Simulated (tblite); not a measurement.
**BSi₂PH₆O₃: geometry relaxation (part 1 of 2)**

System: BSi₂PH₆O₃, multiplicity 3, SMILES OB(O)O[Si]P[SiH3].
Method: GFN2-xTB geometry optimisation, gas phase (tblite 0.8.0).

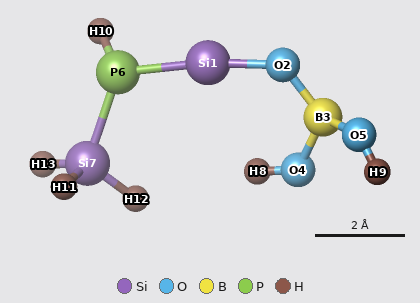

The starting structure (ball-and-stick view, seen at a tilt; atoms are numbered from 1 in the order of the input). Bond lengths as drawn: B–O 1.49 to 1.53 Å, H–O 0.94 to 0.98 Å, H–P 1.39 Å, H–Si 1.41 to 1.42 Å, O–Si 1.74 Å and P–Si 2.19 to 2.20 Å.

The input:
```
{"job": {"kind": "relax", "xc": "GFN2-xTB", "basis": "xTB"}, "charge": 0, "multiplicity": 3}
Si     1.295820     1.455837     0.227135
O      2.181761     0.896496     1.619483
B      1.654245     0.011240     2.700718
O      0.291944    -0.631138     2.436424
O      1.842259     0.458122     4.124916
P     -0.023976     1.835675    -1.476301
Si    -2.152606     1.380338    -1.172161
H     -0.251621    -0.442944     1.636880
H      1.363847     0.146120     4.876968
H      0.481235     1.500202    -2.728524
H     -2.790475     2.493234    -0.590958
H     -2.282499     0.272407    -0.308730
H     -2.782153     1.091039    -2.416736
```

The first line tells a small driver script what to run in tblite; the rest is the geometry in Å.

Launched with:
```bash
OMP_NUM_THREADS=1 python <driver script> task.json out
```

What the program printed:
```
step      E/eV     max force
  0    -610.78575    4.075
  1    -611.54681    3.165
  2    -612.41773    1.934
  3    -612.56698    1.306
  4    -612.70885    1.198
  5    -612.82764    1.206
  6    -612.95107    0.956
  7    -613.03335    1.019
  8    -613.16479    1.046
  9    -613.22068    0.864
 10    -613.26473    0.677
 11    -613.29452    0.564
 12    -613.32775    0.550
 13    -613.36123    0.549
 14    -613.38853    0.454
 15    -613.41310    0.519
 16    -613.43269    0.521
 17    -613.45342    0.609
 18    -613.47330    0.458
 19    -613.48726    0.250
 20    -613.49485    0.209
 21    -613.50065    0.169
 22    -613.50579    0.166
 23    -613.51225    0.275
 24    -613.52234    0.409
 25    -613.53513    0.468
 26    -613.54468    0.308
 27    -613.55097    0.155
 28    -613.55477    0.227
 29    -613.55849    0.224
 30    -613.56581    0.193
 31    -613.57381    0.263
 32    -613.58098    0.327
 33    -613.58845    0.295
 34    -613.59732    0.275
 35    -613.60693    0.369
 36    -613.61578    0.452
 37    -613.63038    0.450
 38    -613.65000    0.385
 39    -613.66309    0.321
 40    -613.67775    0.301
 41    -613.69248    0.344
 42    -613.70082    0.425
 43    -613.71130    0.406
 44    -613.72142    0.271
 45    -613.73822    0.257
 46    -613.74811    0.244
 47    -613.76093    0.236
 48    -613.76654    0.246
 49    -613.77088    0.171
 50    -613.77511    0.264
 51    -613.77851    0.155
 52    -613.78090    0.105
 53    -613.78211    0.081
 54    -613.78293    0.111
 55    -613.78467    0.137
 56    -613.78654    0.113
 57    -613.78806    0.073
 58    -613.78872    0.054
 59    -613.78905    0.043
 60    -613.78938    0.044
 61    -613.78993    0.056
 62    -613.79063    0.062
 63    -613.79119    0.047
 64    -613.79146    0.035
 65    -613.79157    0.035
 66    -613.79168    0.032
 67    -613.79184    0.034
 68    -613.79206    0.046
 69    -613.79232    0.048
 70    -613.79265    0.049
 71    -613.79306    0.057
 72    -613.79351    0.062
 73    -613.79390    0.058
 74    -613.79421    0.041
 75    -613.79451    0.051
 76    -613.79493    0.063
 77    -613.79568    0.104
 78    -613.79694    0.159
 79    -613.79854    0.148
 80    -613.79989    0.105
 81    -613.80082    0.060
 82    -613.80129    0.077
 83    -613.80168    0.053
 84    -613.80225    0.062
 85    -613.80287    0.049
 86    -613.80360    0.053
 87    -613.80417    0.052
 88    -613.80467    0.036
 89    -613.80498    0.034
 90    -613.80510    0.030
 91    -613.80519    0.023
 92    -613.80527    0.017
 93    -613.80535    0.024
 94    -613.80543    0.031
 95    -613.80552    0.029
 96    -613.80560    0.020
 97    -613.80566    0.020
 98    -613.80574    0.023
 99    -613.80584    0.026
100    -613.80595    0.033
101    -613.80605    0.030
102    -613.80613    0.021
103    -613.80620    0.018
104    -613.80626    0.020
105    -613.80633    0.022
106    -613.80640    0.022
107    -613.80647    0.024
108    -613.80653    0.022
109    -613.80659    0.022
110    -613.80666    0.026
111    -613.80673    0.026
112    -613.80682    0.025
113    -613.80691    0.027
114    -613.80702    0.026
115    -613.80714    0.028
116    -613.80727    0.029
117    -613.80740    0.039
118    -613.80755    0.054
119    -613.80779    0.068
120    -613.80815    0.072
121    -613.80862    0.057
122    -613.80911    0.052
123    -613.80959    0.087
124    -613.81020    0.124
125    -613.81112    0.149
126    -613.81227    0.129
127    -613.81323    0.088
128    -613.81339    0.144
129    -613.81465    0.089
130    -613.81498    0.063
131    -613.81584    0.053
132    -613.81670    0.075
133    -613.81728    0.059
134    -613.81792    0.048
135    -613.81827    0.040
136    -613.81865    0.034
137    -613.81884    0.030
138    -613.81895    0.022
139    -613.81902    0.022
140    -613.81913    0.022
141    -613.81924    0.018
142    -613.81933    0.018
143    -613.81940    0.026
144    -613.81947    0.032
145    -613.81959    0.026
146    -613.81975    0.026
147    -613.81992    0.028
148    -613.82010    0.032
149    -613.82031    0.043
150    -613.82061    0.049
151    -613.82108    0.069
152    -613.82180    0.078
153    -613.82266    0.119
154    -613.82220    0.160
155    -613.82369    0.066
156    -613.82410    0.063
157    -613.82470    0.052
158    -613.82531    0.056
159    -613.82581    0.065
160    -613.82658    0.066
161    -613.82689    0.054
162    -613.82714    0.041
163    -613.82739    0.053
164    -613.82771    0.060
165    -613.82797    0.037
166    -613.82809    0.019
167    -613.82814    0.021
168    -613.82819    0.015
169    -613.82824    0.019
170    -613.82827    0.019
171    -613.82830    0.015
172    -613.82833    0.014
173    -613.82837    0.011
174    -613.82840    0.012
175    -613.82843    0.014
176    -613.82847    0.022
177    -613.82852    0.030
178    -613.82860    0.031
179    -613.82867    0.025
180    -613.82873    0.022
181    -613.82876    0.038
182    -613.82886    0.024
183    -613.82895    0.017
184    -613.82905    0.016
185    -613.82916    0.022
186    -613.82928    0.028
187    -613.82938    0.024
188    -613.82941    0.040
189    -613.82945    0.029
190    -613.82954    0.016
191    -613.82959    0.015
192    -613.82979    0.045
193    -613.82991    0.052
194    -613.83037    0.075
195    -613.83118    0.074
196    -613.83067    0.179
197    -613.83266    0.129
198    -613.83441    0.101
199    -613.83479    0.310
200    -613.83812    0.140
201    -613.83812    0.140
202    -613.84667    0.093
203    -613.85287    0.144
204    -613.85805    0.182
205    -613.86246    0.236
206    -613.86733    0.195
207    -613.87218    0.192
208    -613.87848    0.177
209    -613.88350    0.254
210    -613.88985    0.217
211    -613.89450    0.234
212    -613.89734    0.256
213    -613.90198    0.316
214    -613.90411    0.262
215    -613.90727    0.396
216    -613.90481    0.578
217    -613.90491    0.330
218    -613.90720    0.272
219    -613.90706    0.310
220    -613.90922    0.540
221    -613.90653    0.379
222    -613.90732    0.372
223    -613.91046    0.288
224    -613.90548    0.413
225    -613.91366    0.113
226    -613.91429    0.090
227    -613.91477    0.072
228    -613.91519    0.055
229    -613.91526    0.168
230    -613.91624    0.048
231    -613.91629    0.040
232    -613.91635    0.081
233    -613.91646    0.042
234    -613.91651    0.012
235    -613.91654    0.022
236    -613.91657    0.014
237    -613.91661    0.011
238    -613.91667    0.024
239    -613.91671    0.015
240    -613.91674    0.012
241    -613.91677    0.011
242    -613.91678    0.008
```

Trajectory as extended XYZ (Å, eV, eV/Å), 26 frames, from step=0 to step=242:
```
13
Properties=species:S:1:pos:R:3:forces:R:3 step=0 energy=-610.78575
Si    1.2958    1.4558    0.2271    1.6680  -0.1650   1.5480
O     2.1818    0.8965    1.6195   -2.1360  -2.3420   1.3550
B     1.6542    0.0112    2.7007   -2.7060   3.0010   0.5220
O     0.2919   -0.6311    2.4364    2.1510   0.8190   0.1900
O     1.8423    0.4581    4.1249    0.8370  -0.7440  -3.8890
P    -0.0240    1.8357   -1.4763    0.2590   1.1020  -0.1570
Si   -2.1526    1.3803   -1.1722    0.3160  -0.3090  -0.8190
H    -0.2516   -0.4429    1.6369    1.2470  -0.0430   0.8360
H     1.3638    0.1461    4.8770   -0.5410  -0.6130  -0.1680
H     0.4812    1.5002   -2.7285   -0.3500  -0.5310   0.0040
H    -2.7905    2.4932   -0.5910   -0.3610   1.0660   0.5400
H    -2.2825    0.2724   -0.3087   -0.0970  -1.0420   0.7970
H    -2.7822    1.0910   -2.4167   -0.2850  -0.1990  -0.7600
13
Properties=species:S:1:pos:R:3:forces:R:3 step=10 energy=-613.26473
Si    1.6837    1.5959    0.1963   -0.0090  -0.1010  -0.0640
O     1.8336    0.7880    1.6249    0.0600   0.1820  -0.3680
B     1.3900    0.1762    2.7324   -0.2130   0.6300  -0.1290
O     0.2381   -0.5584    2.6383   -0.1480  -0.1910  -0.1920
O     1.9245    0.4211    3.9487    0.0890  -0.1280   0.0130
P    -0.0192    2.1523   -1.4675    0.1650   0.0340   0.2210
Si   -2.0879    1.3567   -1.2181   -0.1950   0.1000   0.2550
H    -0.0546   -0.5488    1.7266   -0.2560  -0.2740   0.1370
H     1.3859    0.0315    4.6371    0.1320  -0.0480   0.1070
H     0.3052    1.2916   -2.5148    0.1410  -0.1610   0.1240
H    -2.7419    2.5025   -0.5865   -0.0740   0.0270   0.0240
H    -2.2658    0.2117   -0.3104    0.1600  -0.0440  -0.0720
H    -2.7638    1.0462   -2.4778    0.1470  -0.0270  -0.0560
13
Properties=species:S:1:pos:R:3:forces:R:3 step=20 energy=-613.49485
Si    1.7753    1.6074    0.0740    0.0070   0.0300  -0.0780
O     1.6710    0.9285    1.5475   -0.1660  -0.0580  -0.0790
B     1.2557    0.2887    2.6412   -0.0490   0.0690   0.0970
O     0.1508   -0.5271    2.6472    0.0230  -0.1290  -0.0590
O     1.9157    0.4652    3.8126    0.0210   0.0140  -0.0020
P     0.0236    2.1612   -1.3633    0.1230  -0.0750  -0.1510
Si   -2.0725    1.4052   -1.1362   -0.0050  -0.0690   0.0050
H    -0.2077   -0.7607    1.7925   -0.0370   0.1050   0.0170
H     1.5237   -0.0232    4.5358    0.0190  -0.0060   0.0210
H     0.3533    1.1624   -2.2826   -0.0270   0.1280   0.0660
H    -2.8142    2.5231   -0.5423    0.0460  -0.1330   0.0120
H    -2.1474    0.1769   -0.3331   -0.0210   0.0400   0.0950
H    -2.5993    1.0590   -2.4640    0.0660   0.0840   0.0550
13
Properties=species:S:1:pos:R:3:forces:R:3 step=30 energy=-613.56581
Si    1.8288    1.6263    0.0460    0.0260   0.0690   0.0760
O     1.3309    0.9810    1.4535    0.0150  -0.0310   0.0720
B     1.1380    0.3063    2.5887   -0.0810   0.0370   0.0870
O     0.1365   -0.6270    2.6585   -0.0540  -0.0720   0.0770
O     1.8877    0.5331    3.6970    0.1190   0.0540  -0.1420
P     0.0954    2.1641   -1.3731   -0.0050  -0.0770  -0.1340
Si   -1.9842    1.3803   -1.0586    0.0810   0.0030  -0.0880
H    -0.3404   -0.7369    1.8393   -0.0920  -0.0620  -0.0330
H     1.6594   -0.0223    4.4421   -0.0440   0.0080  -0.0480
H     0.4136    1.1257   -2.2482   -0.0580   0.1270  -0.0050
H    -2.8039    2.4285   -0.4607    0.0590   0.0990   0.0780
H    -2.0901    0.1779   -0.2253    0.0460  -0.0660  -0.0260
H    -2.4439    1.1297   -2.4300   -0.0120  -0.0890   0.0880
13
Properties=species:S:1:pos:R:3:forces:R:3 step=40 energy=-613.67775
Si    1.7648    1.7682    0.2038   -0.0190   0.0470   0.0220
O     0.8645    0.9908    1.3386    0.1500  -0.0370  -0.1070
B     0.9348    0.3091    2.4872   -0.0340  -0.0630   0.1110
O     0.0281   -0.6873    2.7195   -0.0520  -0.0790   0.1690
O     1.8962    0.5807    3.4133   -0.1530  -0.0400  -0.1200
P     0.2289    2.2025   -1.4235   -0.2230   0.0570  -0.1710
Si   -1.7959    1.3650   -0.9618    0.1490   0.0210  -0.0910
H    -0.5994   -0.8395    2.0125    0.0540   0.0500   0.0670
H     1.8299    0.0543    4.2118   -0.0170   0.0160  -0.1180
H     0.4625    1.1578   -2.3248    0.1740  -0.0180   0.0760
H    -2.5547    2.3999   -0.2853   -0.0840   0.1730   0.0910
H    -1.8883    0.1335   -0.1898    0.1330  -0.1840   0.1980
H    -2.3437    1.0315   -2.2726   -0.0770   0.0560  -0.1290
13
Properties=species:S:1:pos:R:3:forces:R:3 step=50 energy=-613.77511
Si    1.5445    1.9302    0.3015    0.0630   0.0590  -0.0190
O     0.6775    0.8517    1.2016    0.0100   0.0380  -0.0640
B     0.8114    0.2651    2.3992    0.0060  -0.0380   0.0010
O    -0.0768   -0.6752    2.8224    0.0800  -0.1040   0.2290
O     1.8594    0.6010    3.1937    0.0380   0.0360  -0.0800
P     0.2405    2.2668   -1.5364    0.0310   0.0890  -0.0600
Si   -1.6898    1.3299   -0.9171    0.1040   0.0830   0.0270
H    -0.7695   -0.9084    2.2122   -0.1180   0.0270  -0.1160
H     1.9058    0.1034    4.0074   -0.0330  -0.0270   0.0970
H     0.6632    1.1788   -2.2989   -0.0050  -0.0790   0.0290
H    -2.3534    2.3972   -0.1751   -0.0900  -0.0210   0.0520
H    -1.6081    0.1083   -0.1171    0.0130  -0.0330  -0.0040
H    -2.3768    1.0179   -2.1643   -0.0980  -0.0300  -0.0910
13
Properties=species:S:1:pos:R:3:forces:R:3 step=60 energy=-613.78938
Si    1.5336    1.9589    0.2955    0.0130   0.0280   0.0150
O     0.7312    0.8285    1.1917   -0.0180  -0.0030   0.0020
B     0.8382    0.2447    2.3965    0.0090  -0.0080  -0.0240
O    -0.0661   -0.6835    2.8227    0.0130   0.0000   0.0410
O     1.8745    0.5793    3.2079    0.0030   0.0070  -0.0040
P     0.2506    2.2819   -1.5689   -0.0180  -0.0400   0.0040
Si   -1.6907    1.3597   -0.9385   -0.0070  -0.0220   0.0160
H    -0.7772   -0.8835    2.2172   -0.0080   0.0190  -0.0370
H     1.8719    0.1154    4.0447   -0.0010  -0.0090   0.0100
H     0.6630    1.1397   -2.2616   -0.0300  -0.0050   0.0220
H    -2.4051    2.3718   -0.1630    0.0120   0.0120   0.0050
H    -1.5766    0.1280   -0.1519    0.0310  -0.0010  -0.0160
H    -2.4195    1.0257   -2.1631    0.0010   0.0220  -0.0340
13
Properties=species:S:1:pos:R:3:forces:R:3 step=70 energy=-613.79265
Si    1.5298    1.9843    0.3120   -0.0020   0.0170  -0.0030
O     0.7365    0.8335    1.1921    0.0190   0.0330  -0.0080
B     0.8471    0.2460    2.3943   -0.0340  -0.0040  -0.0280
O    -0.0658   -0.6790    2.8112    0.0080  -0.0070   0.0420
O     1.8819    0.5781    3.2088   -0.0190  -0.0210  -0.0070
P     0.2516    2.2647   -1.5625   -0.0180  -0.0380  -0.0040
Si   -1.7002    1.3589   -0.9393    0.0070  -0.0030  -0.0050
H    -0.7779   -0.8597    2.1995    0.0200   0.0110  -0.0070
H     1.8757    0.1109    4.0440    0.0050  -0.0040   0.0050
H     0.6398    1.0929   -2.2196    0.0130   0.0110   0.0150
H    -2.4147    2.3628   -0.1511    0.0220  -0.0240   0.0050
H    -1.5584    0.1124   -0.1778   -0.0260   0.0270  -0.0320
H    -2.4176    1.0607   -2.1825    0.0030   0.0010   0.0280
13
Properties=species:S:1:pos:R:3:forces:R:3 step=80 energy=-613.79989
Si    1.4657    2.1368    0.3731   -0.0130  -0.0720   0.0740
O     0.6826    0.9325    1.2005    0.0190   0.0700  -0.0260
B     0.8228    0.2849    2.3695    0.0060   0.0110  -0.0650
O    -0.0853   -0.6510    2.7716    0.0340   0.0060   0.0010
O     1.8913    0.5699    3.1564    0.0080   0.0190   0.0120
P     0.2863    2.1782   -1.5765   -0.0140  -0.0270  -0.0460
Si   -1.6894    1.3362   -0.9344   -0.0060  -0.0170  -0.0160
H    -0.8030   -0.7993    2.1583   -0.0260  -0.0030   0.0080
H     1.9223    0.0680    3.9697   -0.0140  -0.0280   0.0290
H     0.7094    0.9347   -2.0653   -0.0090   0.0440   0.0330
H    -2.3268    2.2822   -0.0167    0.0280  -0.0120  -0.0620
H    -1.6094    0.0210   -0.2924    0.0180  -0.0200   0.0020
H    -2.4387    1.1726   -2.1847   -0.0310   0.0290   0.0570
13
Properties=species:S:1:pos:R:3:forces:R:3 step=90 energy=-613.80510
Si    1.4056    2.2539    0.4148   -0.0040  -0.0140  -0.0150
O     0.6316    1.0214    1.2067   -0.0110   0.0020   0.0130
B     0.8061    0.3200    2.3384   -0.0010  -0.0130  -0.0140
O    -0.0858   -0.6352    2.7315    0.0000   0.0050  -0.0010
O     1.8960    0.5658    3.1112   -0.0060   0.0040   0.0290
P     0.3165    2.1080   -1.5925   -0.0080  -0.0150  -0.0010
Si   -1.6725    1.2998   -0.9368    0.0180   0.0120  -0.0030
H    -0.8375   -0.7574    2.1540    0.0040   0.0120  -0.0080
H     1.9353    0.0271    3.9014    0.0030   0.0000  -0.0110
H     0.7861    0.8325   -1.9236   -0.0030   0.0130   0.0030
H    -2.2312    2.2182    0.0528    0.0020   0.0020   0.0120
H    -1.6195   -0.0581   -0.3862    0.0160  -0.0010  -0.0030
H    -2.5030    1.2708   -2.1427   -0.0070  -0.0080   0.0020
```

Run time: the GFN2-xTB geometry optimisation behind this (13 atoms in its input) took 6.3 s of wall time on one thread of Arm Neoverse V1. The host was shared with other jobs, which can slow a run.
